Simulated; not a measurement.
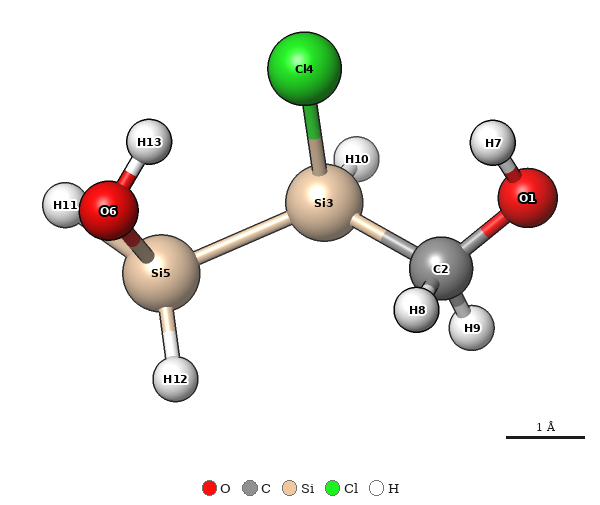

Fig. 1: The starting structure (ball-and-stick view, seen at a tilt; atoms are numbered from 1 in the order of the input).

**Molecular dynamics of CH$_{7}$ClO$_{2}$Si$_{2}$ (part 1 of 5)**

System: CH$_{7}$ClO$_{2}$Si$_{2}$.
Method: RKS B3LYP/STO-3G.

It belongs to a series of runs on one base structure; here: dynamics from the highest image of the converged band. Figures and captions count atoms from 1; the log counts them from 0 in places.

Log:
```
Engine: dft, aarch64-unknown-linux-gnu
Functional definition: B3LYP
  parameter a0 = 0.2
  parameter ax = 0.72
  parameter ac = 0.81
  exchange = (1 - a0 - ax)*slater_x + ax*b88_x + a0*exact_x
  correlation = (1 - ac)*vwn_rpa_c + ac*lyp_c
675 factors; integrals over basis functions are off by at most 1.1e-5 eV
mean field evaluation 1: about -33128.3758 eV, gradient 3.3e1 eV
mean field evaluation 2: about -33114.1942 eV, gradient 7.8e1 eV
mean field evaluation 4: about -33132.3553 eV, gradient 4.6e0 eV
mean field evaluation 8: about -33132.3967 eV, gradient 2.5e-2 eV
mean field -33132.39670872 eV, -1217.5931211005 hartree, gradient 3.6e-5 eV, S^2 0.000000; 0 other end points of the search recorded, 0 dependent functions left out
the calculation of the forces begins
reference -33132.39692475 eV, -1217.5931290393 hartree; 37, 37 occupied and 12, 12 virtual orbitals, 675 factors
md step     0: t =     0.00 fs  T =   300.0 K  F+E_penalty+E_count = -33132.39670872 eV  E_kin = 0.426558 eV  conserved = -33131.97015073 eV  (24 SCF iters)
these checks for a lower state are left out or cut short: starts, cluster_reference, orbital_swaps, neighbouring_geometries, increment
675 factors; integrals over basis functions are off by at most 1.1e-5 eV
mean field evaluation 16: about -33132.4127 eV, gradient 6.5e-1 eV
mean field -33132.38999676 eV, -1217.5928744404 hartree, gradient 2.1e-5 eV, S^2 0.000000; 0 other end points of the search recorded, 0 dependent functions left out
the calculation of the forces begins
reference -33132.39021247 eV, -1217.5928823676 hartree; 37, 37 occupied and 12, 12 virtual orbitals, 675 factors
md step     1: t =     0.50 fs  T =   295.3 K  F+E_penalty+E_count = -33132.38999676 eV  E_kin = 0.419918 eV  conserved = -33131.97007902 eV  (28 SCF iters)
[... from here on the SCF iterations and repeated set-up lines of each step are left out, up to the last step ...]
md step     2: t =     1.00 fs  T =   282.8 K  F+E_penalty+E_count = -33132.37200130 eV  E_kin = 0.402102 eV  conserved = -33131.96989969 eV  (28 SCF iters)
md step     3: t =     1.50 fs  T =   264.4 K  F+E_penalty+E_count = -33132.34554299 eV  E_kin = 0.375884 eV  conserved = -33131.96965932 eV  (28 SCF iters)
md step     4: t =     2.00 fs  T =   242.6 K  F+E_penalty+E_count = -33132.31442137 eV  E_kin = 0.345007 eV  conserved = -33131.96941389 eV  (28 SCF iters)
md step     5: t =     2.50 fs  T =   220.3 K  F+E_penalty+E_count = -33132.28251869 eV  E_kin = 0.313302 eV  conserved = -33131.96921698 eV  (28 SCF iters)
md step     6: t =     3.00 fs  T =   199.6 K  F+E_penalty+E_count = -33132.25295471 eV  E_kin = 0.283848 eV  conserved = -33131.96910647 eV  (28 SCF iters)
md step     7: t =     3.50 fs  T =   181.7 K  F+E_penalty+E_count = -33132.22748847 eV  E_kin = 0.258393 eV  conserved = -33131.96909543 eV  (28 SCF iters)
md step     8: t =     4.00 fs  T =   166.8 K  F+E_penalty+E_count = -33132.20631123 eV  E_kin = 0.237142 eV  conserved = -33131.96916876 eV  (29 SCF iters)
md step     9: t =     4.50 fs  T =   154.0 K  F+E_penalty+E_count = -33132.18829392 eV  E_kin = 0.219009 eV  conserved = -33131.96928532 eV  (29 SCF iters)
md step    10: t =     5.00 fs  T =   142.2 K  F+E_penalty+E_count = -33132.17164533 eV  E_kin = 0.202258 eV  conserved = -33131.96938765 eV  (29 SCF iters)
md step    11: t =     5.50 fs  T =   130.4 K  F+E_penalty+E_count = -33132.15481142 eV  E_kin = 0.185391 eV  conserved = -33131.96942074 eV  (23 SCF iters)
md step    12: t =     6.00 fs  T =   118.1 K  F+E_penalty+E_count = -33132.13732781 eV  E_kin = 0.167975 eV  conserved = -33131.96935271 eV  (23 SCF iters)
md step    13: t =     6.50 fs  T =   106.3 K  F+E_penalty+E_count = -33132.12029299 eV  E_kin = 0.151098 eV  conserved = -33131.96919452 eV  (23 SCF iters)
md step    14: t =     7.00 fs  T =    96.5 K  F+E_penalty+E_count = -33132.10619122 eV  E_kin = 0.137192 eV  conserved = -33131.96899966 eV  (23 SCF iters)
md step    15: t =     7.50 fs  T =    90.9 K  F+E_penalty+E_count = -33132.09805314 eV  E_kin = 0.129208 eV  conserved = -33131.96884489 eV  (23 SCF iters)
md step    16: t =     8.00 fs  T =    91.1 K  F+E_penalty+E_count = -33132.09827340 eV  E_kin = 0.129480 eV  conserved = -33131.96879325 eV  (23 SCF iters)
md step    17: t =     8.50 fs  T =    97.6 K  F+E_penalty+E_count = -33132.10764833 eV  E_kin = 0.138787 eV  conserved = -33131.96886159 eV  (23 SCF iters)
md step    18: t =     9.00 fs  T =   109.8 K  F+E_penalty+E_count = -33132.12511410 eV  E_kin = 0.156099 eV  conserved = -33131.96901510 eV  (25 SCF iters)
md step    19: t =     9.50 fs  T =   125.9 K  F+E_penalty+E_count = -33132.14827206 eV  E_kin = 0.179083 eV  conserved = -33131.96918921 eV  (28 SCF iters)
md step    20: t =    10.00 fs  T =   144.2 K  F+E_penalty+E_count = -33132.17437342 eV  E_kin = 0.205048 eV  conserved = -33131.96932571 eV  (28 SCF iters)
md step    21: t =    10.50 fs  T =   163.1 K  F+E_penalty+E_count = -33132.20125644 eV  E_kin = 0.231866 eV  conserved = -33131.96939093 eV  (28 SCF iters)
md step    22: t =    11.00 fs  T =   181.8 K  F+E_penalty+E_count = -33132.22789260 eV  E_kin = 0.258512 eV  conserved = -33131.96938058 eV  (28 SCF iters)
md step    23: t =    11.50 fs  T =   200.5 K  F+E_penalty+E_count = -33132.25445154 eV  E_kin = 0.285135 eV  conserved = -33131.96931674 eV  (28 SCF iters)
md step    24: t =    12.00 fs  T =   220.0 K  F+E_penalty+E_count = -33132.28198471 eV  E_kin = 0.312754 eV  conserved = -33131.96923052 eV  (28 SCF iters)
md step    25: t =    12.50 fs  T =   241.1 K  F+E_penalty+E_count = -33132.31193631 eV  E_kin = 0.342783 eV  conserved = -33131.96915359 eV  (28 SCF iters)
md step    26: t =    13.00 fs  T =   264.8 K  F+E_penalty+E_count = -33132.34564188 eV  E_kin = 0.376530 eV  conserved = -33131.96911143 eV  (28 SCF iters)
md step    27: t =    13.50 fs  T =   291.7 K  F+E_penalty+E_count = -33132.38392400 eV  E_kin = 0.414802 eV  conserved = -33131.96912206 eV  (27 SCF iters)
md step    28: t =    14.00 fs  T =   321.9 K  F+E_penalty+E_count = -33132.42682552 eV  E_kin = 0.457628 eV  conserved = -33131.96919757 eV  (27 SCF iters)
md step    29: t =    14.50 fs  T =   354.6 K  F+E_penalty+E_count = -33132.47347857 eV  E_kin = 0.504139 eV  conserved = -33131.96933977 eV  (28 SCF iters)
md step    30: t =    15.00 fs  T =   388.6 K  F+E_penalty+E_count = -33132.52213407 eV  E_kin = 0.552595 eV  conserved = -33131.96953917 eV  (28 SCF iters)
md step    31: t =    15.50 fs  T =   422.4 K  F+E_penalty+E_count = -33132.57041063 eV  E_kin = 0.600653 eV  conserved = -33131.96975799 eV  (28 SCF iters)
md step    32: t =    16.00 fs  T =   454.4 K  F+E_penalty+E_count = -33132.61595609 eV  E_kin = 0.646044 eV  conserved = -33131.96991228 eV  (27 SCF iters)
md step    33: t =    16.50 fs  T =   483.8 K  F+E_penalty+E_count = -33132.65772823 eV  E_kin = 0.687857 eV  conserved = -33131.96987153 eV  (27 SCF iters)
md step    34: t =    17.00 fs  T =   512.2 K  F+E_penalty+E_count = -33132.69776716 eV  E_kin = 0.728234 eV  conserved = -33131.96953331 eV  (26 SCF iters)
md step    35: t =    17.50 fs  T =   543.9 K  F+E_penalty+E_count = -33132.74231783 eV  E_kin = 0.773338 eV  conserved = -33131.96897982 eV  (26 SCF iters)
md step    36: t =    18.00 fs  T =   584.8 K  F+E_penalty+E_count = -33132.80015947 eV  E_kin = 0.831575 eV  conserved = -33131.96858469 eV  (27 SCF iters)
md step    37: t =    18.50 fs  T =   638.8 K  F+E_penalty+E_count = -33132.87704005 eV  E_kin = 0.908226 eV  conserved = -33131.96881393 eV  (23 SCF iters)
md step    38: t =    19.00 fs  T =   703.0 K  F+E_penalty+E_count = -33132.96932175 eV  E_kin = 0.999552 eV  conserved = -33131.96976991 eV  (26 SCF iters)
md step    39: t =    19.50 fs  T =   768.0 K  F+E_penalty+E_count = -33133.06302787 eV  E_kin = 1.092030 eV  conserved = -33131.97099810 eV  (26 SCF iters)
md step    40: t =    20.00 fs  T =   822.0 K  F+E_penalty+E_count = -33133.14062030 eV  E_kin = 1.168764 eV  conserved = -33131.97185619 eV  (26 SCF iters)
md step    41: t =    20.50 fs  T =   856.8 K  F+E_penalty+E_count = -33133.19032494 eV  E_kin = 1.218318 eV  conserved = -33131.97200702 eV  (26 SCF iters)
md step    42: t =    21.00 fs  T =   871.8 K  F+E_penalty+E_count = -33133.21111070 eV  E_kin = 1.239571 eV  conserved = -33131.97154006 eV  (25 SCF iters)
md step    43: t =    21.50 fs  T =   872.6 K  F+E_penalty+E_count = -33133.21141964 eV  E_kin = 1.240648 eV  conserved = -33131.97077197 eV  (26 SCF iters)
md step    44: t =    22.00 fs  T =   868.1 K  F+E_penalty+E_count = -33133.20437564 eV  E_kin = 1.234358 eV  conserved = -33131.97001778 eV  (25 SCF iters)
md step    45: t =    22.50 fs  T =   867.4 K  F+E_penalty+E_count = -33133.20282337 eV  E_kin = 1.233336 eV  conserved = -33131.96948723 eV  (27 SCF iters)
md step    46: t =    23.00 fs  T =   876.7 K  F+E_penalty+E_count = -33133.21587947 eV  E_kin = 1.246597 eV  conserved = -33131.96928241 eV  (27 SCF iters)
md step    47: t =    23.50 fs  T =   898.6 K  F+E_penalty+E_count = -33133.24716281 eV  E_kin = 1.277735 eV  conserved = -33131.96942800 eV  (26 SCF iters)
md step    48: t =    24.00 fs  T =   931.5 K  F+E_penalty+E_count = -33133.29430484 eV  E_kin = 1.324410 eV  conserved = -33131.96989473 eV  (27 SCF iters)
md step    49: t =    24.50 fs  T =   969.7 K  F+E_penalty+E_count = -33133.34943322 eV  E_kin = 1.378842 eV  conserved = -33131.97059161 eV  (25 SCF iters)
md step    50: t =    25.00 fs  T =  1005.3 K  F+E_penalty+E_count = -33133.40069423 eV  E_kin = 1.429349 eV  conserved = -33131.97134554 eV  (25 SCF iters)
md step    51: t =    25.50 fs  T =  1029.1 K  F+E_penalty+E_count = -33133.43509922 eV  E_kin = 1.463208 eV  conserved = -33131.97189109 eV  (26 SCF iters)
md step    52: t =    26.00 fs  T =  1034.4 K  F+E_penalty+E_count = -33133.44273529 eV  E_kin = 1.470796 eV  conserved = -33131.97193927 eV  (25 SCF iters)
md step    53: t =    26.50 fs  T =  1019.7 K  F+E_penalty+E_count = -33133.42123025 eV  E_kin = 1.449881 eV  conserved = -33131.97134900 eV  (25 SCF iters)
md step    54: t =    27.00 fs  T =   989.9 K  F+E_penalty+E_count = -33133.37778339 eV  E_kin = 1.407441 eV  conserved = -33131.97034220 eV  (25 SCF iters)
md step    55: t =    27.50 fs  T =   953.9 K  F+E_penalty+E_count = -33133.32582350 eV  E_kin = 1.356320 eV  conserved = -33131.96950399 eV  (23 SCF iters)
md step    56: t =    28.00 fs  T =   919.5 K  F+E_penalty+E_count = -33133.27673648 eV  E_kin = 1.307388 eV  conserved = -33131.96934808 eV  (25 SCF iters)
md step    57: t =    28.50 fs  T =   888.1 K  F+E_penalty+E_count = -33133.23260056 eV  E_kin = 1.262739 eV  conserved = -33131.96986179 eV  (25 SCF iters)
md step    58: t =    29.00 fs  T =   855.0 K  F+E_penalty+E_count = -33133.18624276 eV  E_kin = 1.215705 eV  conserved = -33131.97053779 eV  (25 SCF iters)
md step    59: t =    29.50 fs  T =   814.0 K  F+E_penalty+E_count = -33133.12820934 eV  E_kin = 1.157340 eV  conserved = -33131.97086934 eV  (25 SCF iters)
md step    60: t =    30.00 fs  T =   761.9 K  F+E_penalty+E_count = -33133.05406807 eV  E_kin = 1.083377 eV  conserved = -33131.97069074 eV  (25 SCF iters)
md step    61: t =    30.50 fs  T =   701.1 K  F+E_penalty+E_count = -33132.96698560 eV  E_kin = 0.996833 eV  conserved = -33131.97015217 eV  (25 SCF iters)
md step    62: t =    31.00 fs  T =   637.3 K  F+E_penalty+E_count = -33132.87565330 eV  E_kin = 0.906147 eV  conserved = -33131.96950674 eV  (26 SCF iters)
md step    63: t =    31.50 fs  T =   577.7 K  F+E_penalty+E_count = -33132.79041909 eV  E_kin = 0.821448 eV  conserved = -33131.96897100 eV  (27 SCF iters)
md step    64: t =    32.00 fs  T =   528.3 K  F+E_penalty+E_count = -33132.71986916 eV  E_kin = 0.751193 eV  conserved = -33131.96867595 eV  (26 SCF iters)
md step    65: t =    32.50 fs  T =   492.3 K  F+E_penalty+E_count = -33132.66867604 eV  E_kin = 0.699997 eV  conserved = -33131.96867902 eV  (26 SCF iters)
md step    66: t =    33.00 fs  T =   469.6 K  F+E_penalty+E_count = -33132.63664674 eV  E_kin = 0.667670 eV  conserved = -33131.96897690 eV  (27 SCF iters)
md step    67: t =    33.50 fs  T =   456.7 K  F+E_penalty+E_count = -33132.61884548 eV  E_kin = 0.649354 eV  conserved = -33131.96949176 eV  (26 SCF iters)
md step    68: t =    34.00 fs  T =   448.0 K  F+E_penalty+E_count = -33132.60699427 eV  E_kin = 0.636955 eV  conserved = -33131.97003959 eV  (26 SCF iters)
md step    69: t =    34.50 fs  T =   437.6 K  F+E_penalty+E_count = -33132.59252172 eV  E_kin = 0.622185 eV  conserved = -33131.97033633 eV  (26 SCF iters)
md step    70: t =    35.00 fs  T =   422.6 K  F+E_penalty+E_count = -33132.57098283 eV  E_kin = 0.600862 eV  conserved = -33131.97012099 eV  (26 SCF iters)
md step    71: t =    35.50 fs  T =   405.4 K  F+E_penalty+E_count = -33132.54581849 eV  E_kin = 0.576408 eV  conserved = -33131.96941085 eV  (26 SCF iters)
md step    72: t =    36.00 fs  T =   393.2 K  F+E_penalty+E_count = -33132.52776789 eV  E_kin = 0.559111 eV  conserved = -33131.96865677 eV  (26 SCF iters)
md step    73: t =    36.50 fs  T =   393.5 K  F+E_penalty+E_count = -33132.52799723 eV  E_kin = 0.559523 eV  conserved = -33131.96847386 eV  (23 SCF iters)
md step    74: t =    37.00 fs  T =   408.0 K  F+E_penalty+E_count = -33132.54919613 eV  E_kin = 0.580156 eV  conserved = -33131.96903976 eV  (26 SCF iters)
md step    75: t =    37.50 fs  T =   431.2 K  F+E_penalty+E_count = -33132.58302683 eV  E_kin = 0.613130 eV  conserved = -33131.96989711 eV  (27 SCF iters)
md step    76: t =    38.00 fs  T =   454.5 K  F+E_penalty+E_count = -33132.61661297 eV  E_kin = 0.646172 eV  conserved = -33131.97044087 eV  (27 SCF iters)
md step    77: t =    38.50 fs  T =   471.8 K  F+E_penalty+E_count = -33132.64136895 eV  E_kin = 0.670904 eV  conserved = -33131.97046532 eV  (27 SCF iters)
md step    78: t =    39.00 fs  T =   482.7 K  F+E_penalty+E_count = -33132.65652399 eV  E_kin = 0.686390 eV  conserved = -33131.97013413 eV  (26 SCF iters)
md step    79: t =    39.50 fs  T =   490.2 K  F+E_penalty+E_count = -33132.66680726 eV  E_kin = 0.697057 eV  conserved = -33131.96975071 eV  (27 SCF iters)
md step    80: t =    40.00 fs  T =   498.4 K  F+E_penalty+E_count = -33132.67808703 eV  E_kin = 0.708592 eV  conserved = -33131.96949495 eV  (27 SCF iters)
md step    81: t =    40.50 fs  T =   509.9 K  F+E_penalty+E_count = -33132.69445446 eV  E_kin = 0.725043 eV  conserved = -33131.96941104 eV  (27 SCF iters)
md step    82: t =    41.00 fs  T =   525.9 K  F+E_penalty+E_count = -33132.71730389 eV  E_kin = 0.747824 eV  conserved = -33131.96947965 eV  (27 SCF iters)
md step    83: t =    41.50 fs  T =   545.7 K  F+E_penalty+E_count = -33132.74551161 eV  E_kin = 0.775839 eV  conserved = -33131.96967215 eV  (26 SCF iters)
md step    84: t =    42.00 fs  T =   566.8 K  F+E_penalty+E_count = -33132.77590475 eV  E_kin = 0.805959 eV  conserved = -33131.96994621 eV  (27 SCF iters)
md step    85: t =    42.50 fs  T =   586.4 K  F+E_penalty+E_count = -33132.80400682 eV  E_kin = 0.833785 eV  conserved = -33131.97022218 eV  (27 SCF iters)
md step    86: t =    43.00 fs  T =   601.4 K  F+E_penalty+E_count = -33132.82547729 eV  E_kin = 0.855136 eV  conserved = -33131.97034108 eV  (27 SCF iters)
md step    87: t =    43.50 fs  T =   610.7 K  F+E_penalty+E_count = -33132.83848047 eV  E_kin = 0.868323 eV  conserved = -33131.97015794 eV  (27 SCF iters)
md step    88: t =    44.00 fs  T =   616.2 K  F+E_penalty+E_count = -33132.84580191 eV  E_kin = 0.876119 eV  conserved = -33131.96968273 eV  (27 SCF iters)
md step    89: t =    44.50 fs  T =   622.6 K  F+E_penalty+E_count = -33132.85444320 eV  E_kin = 0.885229 eV  conserved = -33131.96921372 eV  (27 SCF iters)
md step    90: t =    45.00 fs  T =   634.3 K  F+E_penalty+E_count = -33132.87108834 eV  E_kin = 0.901896 eV  conserved = -33131.96919260 eV  (26 SCF iters)
md step    91: t =    45.50 fs  T =   651.3 K  F+E_penalty+E_count = -33132.89582293 eV  E_kin = 0.926039 eV  conserved = -33131.96978428 eV  (23 SCF iters)
md step    92: t =    46.00 fs  T =   667.7 K  F+E_penalty+E_count = -33132.92000932 eV  E_kin = 0.949367 eV  conserved = -33131.97064218 eV  (26 SCF iters)
md step    93: t =    46.50 fs  T =   675.4 K  F+E_penalty+E_count = -33132.93143581 eV  E_kin = 0.960260 eV  conserved = -33131.97117630 eV  (26 SCF iters)
md step    94: t =    47.00 fs  T =   669.3 K  F+E_penalty+E_count = -33132.92271122 eV  E_kin = 0.951625 eV  conserved = -33131.97108596 eV  (26 SCF iters)
md step    95: t =    47.50 fs  T =   650.7 K  F+E_penalty+E_count = -33132.89577776 eV  E_kin = 0.925270 eV  conserved = -33131.97050815 eV  (26 SCF iters)
md step    96: t =    48.00 fs  T =   626.1 K  F+E_penalty+E_count = -33132.85998102 eV  E_kin = 0.890164 eV  conserved = -33131.96981719 eV  (26 SCF iters)
md step    97: t =    48.50 fs  T =   602.8 K  F+E_penalty+E_count = -33132.82648221 eV  E_kin = 0.857149 eV  conserved = -33131.96933330 eV  (26 SCF iters)
md step    98: t =    49.00 fs  T =   586.6 K  F+E_penalty+E_count = -33132.80328420 eV  E_kin = 0.834100 eV  conserved = -33131.96918410 eV  (26 SCF iters)
md step    99: t =    49.50 fs  T =   579.3 K  F+E_penalty+E_count = -33132.79306960 eV  E_kin = 0.823733 eV  conserved = -33131.96933699 eV  (26 SCF iters)
md step   100: t =    50.00 fs  T =   579.4 K  F+E_penalty+E_count = -33132.79354897 eV  E_kin = 0.823858 eV  conserved = -33131.96969073 eV  (26 SCF iters)
md step   101: t =    50.50 fs  T =   583.0 K  F+E_penalty+E_count = -33132.79903379 eV  E_kin = 0.828905 eV  conserved = -33131.97012830 eV  (26 SCF iters)
md step   102: t =    51.00 fs  T =   585.1 K  F+E_penalty+E_count = -33132.80239367 eV  E_kin = 0.831877 eV  conserved = -33131.97051696 eV  (26 SCF iters)
md step   103: t =    51.50 fs  T =   581.3 K  F+E_penalty+E_count = -33132.79729524 eV  E_kin = 0.826598 eV  conserved = -33131.97069735 eV  (26 SCF iters)
md step   104: t =    52.00 fs  T =   569.8 K  F+E_penalty+E_count = -33132.78075355 eV  E_kin = 0.810229 eV  conserved = -33131.97052413 eV  (25 SCF iters)
md step   105: t =    52.50 fs  T =   552.3 K  F+E_penalty+E_count = -33132.75529167 eV  E_kin = 0.785310 eV  conserved = -33131.96998166 eV  (25 SCF iters)
md step   106: t =    53.00 fs  T =   534.3 K  F+E_penalty+E_count = -33132.72897960 eV  E_kin = 0.759675 eV  conserved = -33131.96930444 eV  (25 SCF iters)
md step   107: t =    53.50 fs  T =   522.5 K  F+E_penalty+E_count = -33132.71177318 eV  E_kin = 0.742853 eV  conserved = -33131.96891992 eV  (25 SCF iters)
md step   108: t =    54.00 fs  T =   520.5 K  F+E_penalty+E_count = -33132.70922522 eV  E_kin = 0.740088 eV  conserved = -33131.96913720 eV  (25 SCF iters)
md step   109: t =    54.50 fs  T =   526.3 K  F+E_penalty+E_count = -33132.71811800 eV  E_kin = 0.748283 eV  conserved = -33131.96983528 eV  (23 SCF iters)
md step   110: t =    55.00 fs  T =   533.0 K  F+E_penalty+E_count = -33132.72832069 eV  E_kin = 0.757796 eV  conserved = -33131.97052505 eV  (25 SCF iters)
md step   111: t =    55.50 fs  T =   533.9 K  F+E_penalty+E_count = -33132.72993498 eV  E_kin = 0.759190 eV  conserved = -33131.97074511 eV  (25 SCF iters)
md step   112: t =    56.00 fs  T =   527.3 K  F+E_penalty+E_count = -33132.72008593 eV  E_kin = 0.749692 eV  conserved = -33131.97039356 eV  (25 SCF iters)
md step   113: t =    56.50 fs  T =   516.7 K  F+E_penalty+E_count = -33132.70447590 eV  E_kin = 0.734733 eV  conserved = -33131.96974247 eV  (27 SCF iters)
md step   114: t =    57.00 fs  T =   509.3 K  F+E_penalty+E_count = -33132.69335721 eV  E_kin = 0.724162 eV  conserved = -33131.96919528 eV  (27 SCF iters)
md step   115: t =    57.50 fs  T =   510.9 K  F+E_penalty+E_count = -33132.69545449 eV  E_kin = 0.726450 eV  conserved = -33131.96900443 eV  (26 SCF iters)
md step   116: t =    58.00 fs  T =   523.9 K  F+E_penalty+E_count = -33132.71404451 eV  E_kin = 0.744890 eV  conserved = -33131.96915487 eV  (26 SCF iters)
md step   117: t =    58.50 fs  T =   546.8 K  F+E_penalty+E_count = -33132.74695871 eV  E_kin = 0.777483 eV  conserved = -33131.96947615 eV  (26 SCF iters)
md step   118: t =    59.00 fs  T =   576.2 K  F+E_penalty+E_count = -33132.78904623 eV  E_kin = 0.819234 eV  conserved = -33131.96981272 eV  (26 SCF iters)
```

Time and hardware: the B3LYP/STO-3G dynamics run behind this (13 atoms in its input) took 12 min of wall time on one thread of Arm Neoverse V1, with a peak memory of 0.13 GiB. Command: `dft run input.yaml --threads 1 --pin off --max-ram 2048MiB --backend cpu --events-out ev --progress --plain --runs-dir out`. The host was shared, and the program was a development build.
